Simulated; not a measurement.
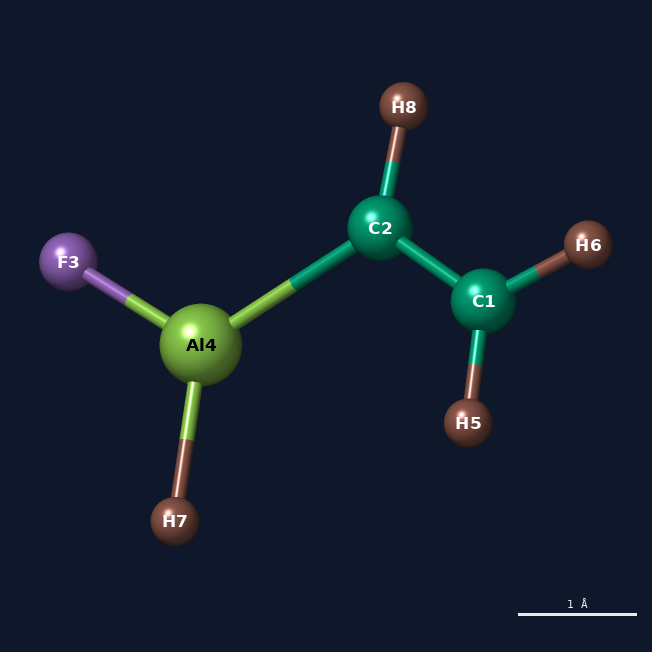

The view is orthographic, and the bar gives the scale. The geometry was computed by an optimisation with PBE0-D4/def2-TZVP. No frequency run is at hand to confirm it as a minimum.

Reconstruct the coordinates (Å) as seen: x to the right, y up, z towards the viewer, origin at the mean of the atomic positions.

```xyz
8
C2H4AlF
C    1.17   0.02   0.73
C    0.29   0.65  -0.05
F   -2.37   0.36  -1.63
Al  -1.24  -0.35  -0.65
H    1.04  -1.02   1.03
H    2.07   0.51   1.12
H   -1.46  -1.86  -0.24
H    0.49   1.69  -0.31
```

Run time: the PBE0-D4/def2-TZVP run behind this (8 atoms in its input) took 2.1 min (wall time) on 2 threads of Arm Neoverse V1. The host was shared with other jobs. The program was a development build.
